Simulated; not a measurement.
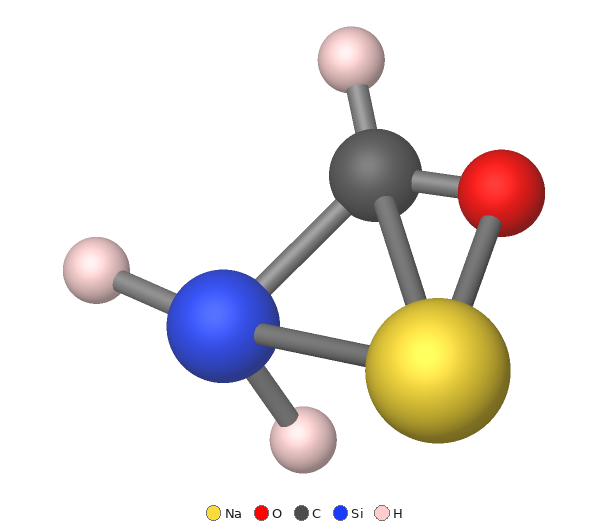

The computed structure is the end point of a PBE-D4/def2-SVP optimisation. No frequency run is at hand to confirm it as a minimum. Method: RKS PBE-D4/def2-SVP.

Predict the main results.

The species is CH3NaOSi.
- dipole moment: 5.43 D
- dispersion correction: −13.4 kJ/mol

The run behind this (7 atoms in its input) took 36 s (wall time) on 2 threads of Arm Neoverse V1. The host was shared with other jobs. The program was a development build.
